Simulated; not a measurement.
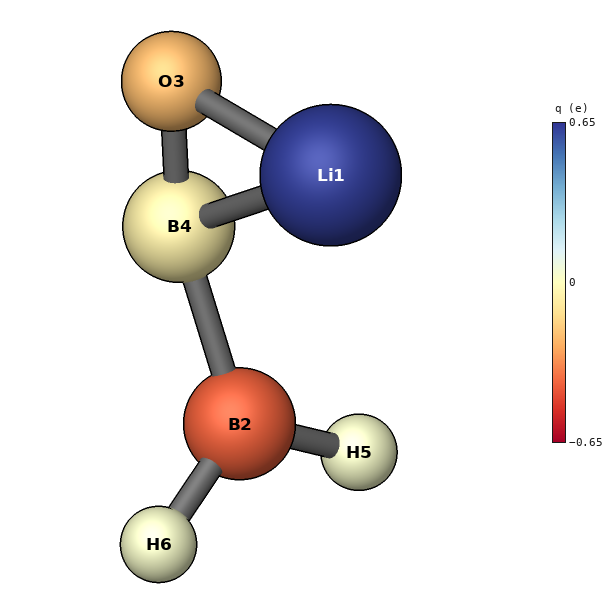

Atoms are coloured by their Mulliken charges. Charge 0, doublet. Computed geometry: PBE-D4/def2-SVP optimisation. No frequency run is at hand to confirm it as a minimum. Method: UKS PBE-D4/def2-SVP.

Give the Mulliken charges atom by atom.

```
atom  value (e)
 Li1       0.63
  B2      −0.41
  O3      −0.22
  B4      −0.05
  H5       0.03
  H6       0.03
```

Mulliken values depend strongly on the basis set and can even reverse the polarity of a bond.

Timing: the run behind this (6 atoms in its input) took 34 s on 2 threads of Arm Neoverse V2. The host was shared with other jobs. The program was a development build.
